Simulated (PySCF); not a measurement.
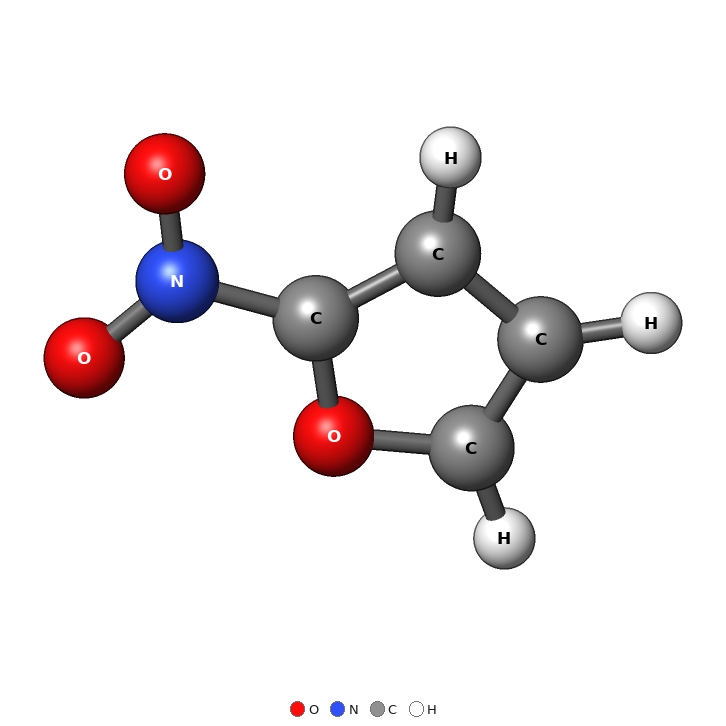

Rendered structure (ball-and-stick style). Every bond is drawn as one stick, whatever its order.

Count the atoms of each element.

Answer. C₄H₃NO₃, 11 atoms: 4 carbon, 3 hydrogen, 1 nitrogen and 3 oxygen.

Count the bonded pairs by element.

Answer. 3 C–C, 3 C–H, 2 N–O, 2 C–O, 1 C–N.

The parts below concern this one geometry. Atoms keep their numbers from picture to picture. The computed structure is the end point of a PBE0-D3(BJ)/def2-TZVP optimisation. No frequency run is at hand to confirm it as a minimum.

Symmetry

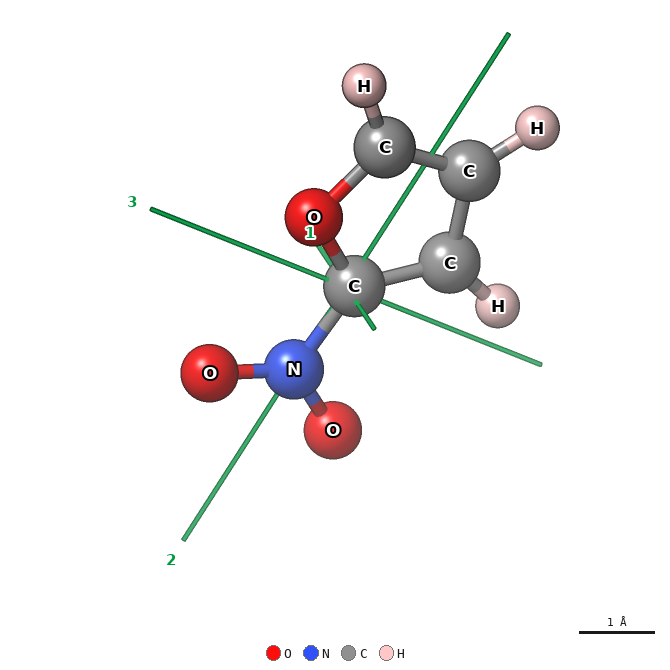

The three principal axes of inertia are drawn and numbered. Depth is shown by fading: the farther an atom, the more it takes the colour of the background. No frequency run is at hand to confirm it as a minimum. Masses are those of the most abundant isotopes; constants are for the rigid equilibrium geometry.

Which line is the a axis (least moment of inertia), which b and which c?

Answer. a is line 2, b is line 3, c is line 1; the moments are 91.7, 287, 379 u Å².

What kind of rotor is it, and what are its rotational constants in GHz?

Answer. An asymmetric top (Cs): A = 5.51, B = 1.76, C = 1.34 GHz. Ray's parameter κ is −0.80, nearer the prolate limit.

Ring current

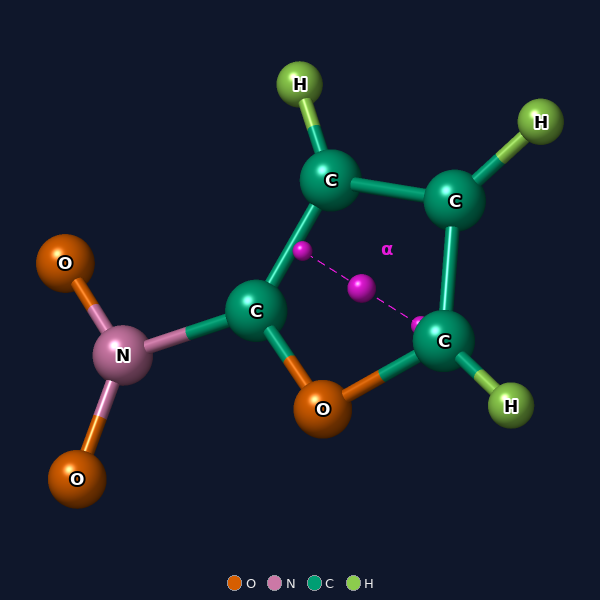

The small points mark where nucleus-independent chemical shifts (NICS) were computed: at the centre of each lettered ring and 1 Å above and below it. No frequency run is at hand to confirm it as a minimum. Properties computed with GIAO PBE0/pcSseg-2 NMR shielding, non-relativistic, gas phase (PySCF 2.14.0).

Give NICS(0), NICS(1) and the out-of-plane component NICS(1)zz for each ring (means of the two sides).

```csv
ring,members,NICS(0),NICS(1),NICS(1)zz
α,C4O,−11.6,−9.0,−24.9
```

Values in ppm.

What do the values say about the ring currents?

Answer. Ring α: diatropic, as in an aromatic ring. NICS is one index among several.

Charges

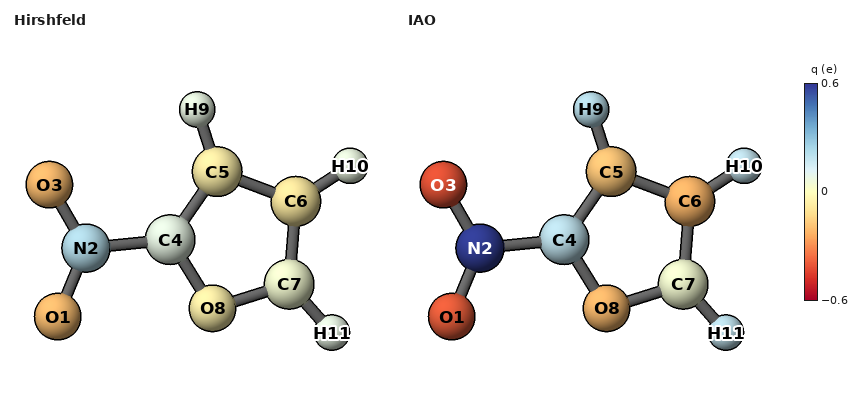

Atomic charges of one calculation by 2 schemes, on one colour scale. No frequency run is at hand to confirm it as a minimum. Level of theory: PBE0/pcSseg-2 (PySCF 2.14.0).

Which scheme gives the most polar picture (largest mean size of the charges)?

Answer. The IAO charges are the largest in size here.

On which atom do the schemes disagree most?

Answer. On N2 (from 0.21 to 0.58 e).

List the charges (e), one line for each set of equivalent atoms.

```csv
atom,Hirshfeld,IAO
O1,−0.19,−0.38
N2,0.21,0.58
O3,−0.20,−0.40
C4,0.08,0.19
C5,−0.05,−0.18
C6,−0.07,−0.21
C7,0.04,0.04
O8,−0.05,−0.21
H9,0.08,0.20
H10,0.07,0.18
H11,0.08,0.19
```

NMR shielding

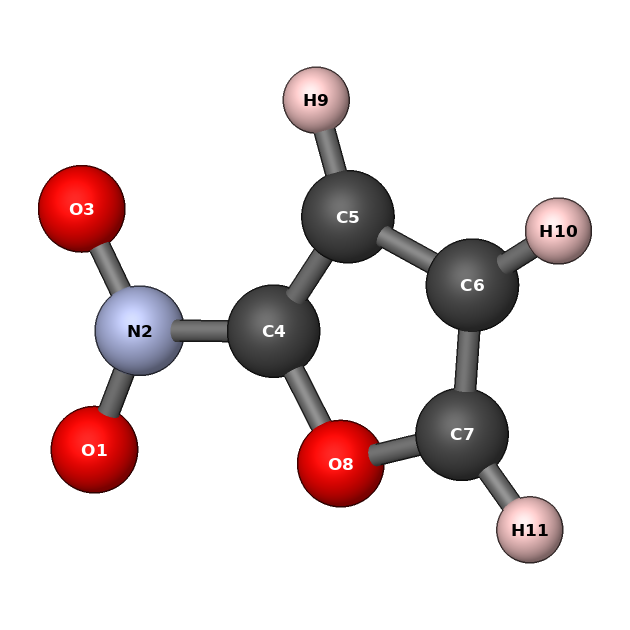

No frequency run is at hand to confirm it as a minimum. Properties computed with GIAO ωB97X-D/pcSseg-2 NMR shielding, non-relativistic, IEF-PCM chloroform (PySCF 2.14.0). Principal shieldings σ11 ≤ σ22 ≤ σ33, span Ω = σ33 − σ11, skew κ = 3(σiso − σ22)/Ω.

Give the shielding tensors of the N atoms.

| atom | σ11 | σ22 | σ33 | σiso | Ω | κ |
| --- | --- | --- | --- | --- | --- | --- |
| N2 | −282.9 | −171.2 | 51.6 | −134.2 | 334.5 | 0.33 |

Shieldings and span in ppm.

Levels of theory compared

No frequency run is at hand to confirm it as a minimum. Program: PySCF 2.14.0.

At this fixed geometry, give HOMO–LUMO gap (eV), HOMO energy (eV) at these levels: B97-2/pcSseg-2; KT3/pcSseg-2; PBE0/pcSseg-2; WP04/pcSseg-2 in chloroform (IEF-PCM); ωB97X-D/pcSseg-2; ωB97X-D/pcSseg-2 in chloroform (IEF-PCM).

| level | HOMO–LUMO gap (eV) | HOMO energy (eV) |
| --- | --- | --- |
| B97-2/pcSseg-2 | 4.95 | −7.61 |
| KT3/pcSseg-2 | 3.39 | −6.79 |
| PBE0/pcSseg-2 | 5.25 | −7.87 |
| WP04/pcSseg-2 in chloroform (IEF-PCM) | 3.88 | −8.84 |
| ωB97X-D/pcSseg-2 | 8.76 | −9.63 |
| ωB97X-D/pcSseg-2 in chloroform (IEF-PCM) | 8.49 | −9.40 |

Wall-clock times with 11 atoms in the input: B97-2/pcSseg-2 NMR shielding, 46 s; WP04/pcSseg-2 NMR shielding, 50 s; PBE0/pcSseg-2 NMR shielding, 50 s; wB97X-D/pcSseg-2 NMR shielding (2 runs), 62 to 64 s each; KT3/pcSseg-2 NMR shielding, 71 s; PBE0-D3(BJ)/def2-TZVP geometry optimisation, 6.1 min. They ran on one thread of Arm Neoverse V1. The times give a sense of scale, and aren't a controlled comparison. The hosts were shared with other jobs.
